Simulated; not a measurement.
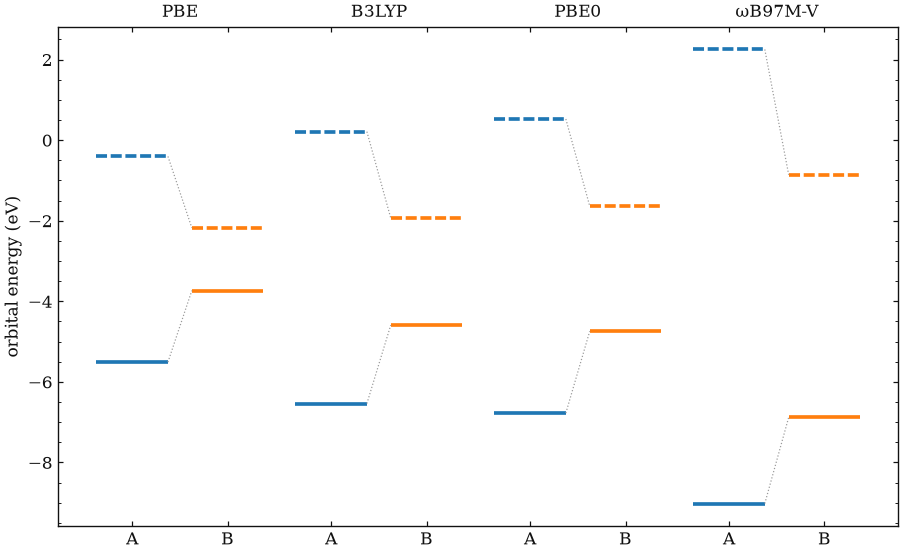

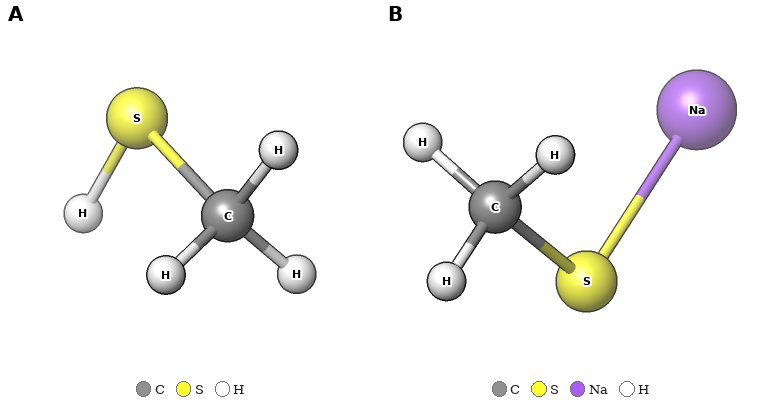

One change: A, CH₄S (SMILES CS), becomes B, CH₃NaS (SMILES C[S][Na]). H on S is replaced by Na. HOMO (solid) and LUMO (dashed) computed in def2-TZVPP at PBE0-D4/def2-TZVP geometries, both minima by their frequencies, gas phase. Empty levels above zero depend strongly on the basis.

Question: What does the change do to HOMO and LUMO?

Answer: PBE: the HOMO rises by 1.77 eV, the LUMO falls by 1.77 eV, and the separation goes from 5.11 to 1.56 eV. B3LYP: the HOMO rises by 1.95 eV, the LUMO falls by 2.15 eV, and the separation goes from 6.75 to 2.65 eV. PBE0: the HOMO rises by 2.03 eV, the LUMO falls by 2.16 eV, and the separation goes from 7.30 to 3.11 eV. ωB97M-V: the HOMO rises by 2.14 eV, the LUMO falls by 3.11 eV, and the separation goes from 11.27 to 6.02 eV.

Question: Do the functionals agree on the effect?

Answer: They agree on the direction for both levels; the HOMO shift lies between 1.77 and 2.14 eV and the LUMO shift between −3.11 and −1.77 eV, while the separations themselves differ by up to 6.2 eV between functionals.
